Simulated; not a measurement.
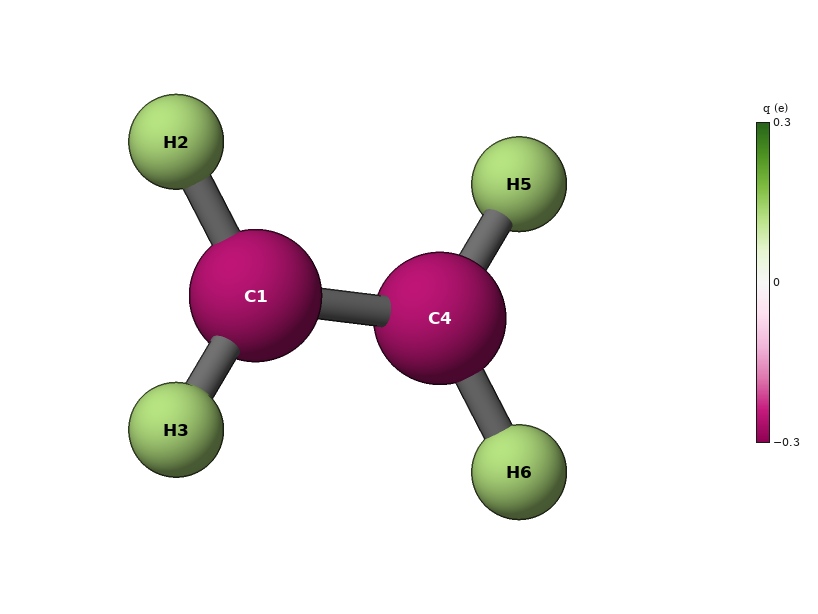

Atoms are coloured by their Mulliken charges. Computed geometry: PBE0-D4/def2-TZVP optimisation. Method: RKS PBE0-D4/def2-TZVP.

Give the Mulliken charges atom by atom.

```
atom  value (e)
  C1      −0.25
  H2       0.13
  H3       0.13
  C4      −0.25
  H5       0.13
  H6       0.13
```

Mulliken values depend strongly on the basis set and can even reverse the polarity of a bond.

The PBE0-D4/def2-TZVP vibrational analysis behind this (6 atoms in its input) took 4.8 s on 4 threads (processor not recorded). The program was a development build.
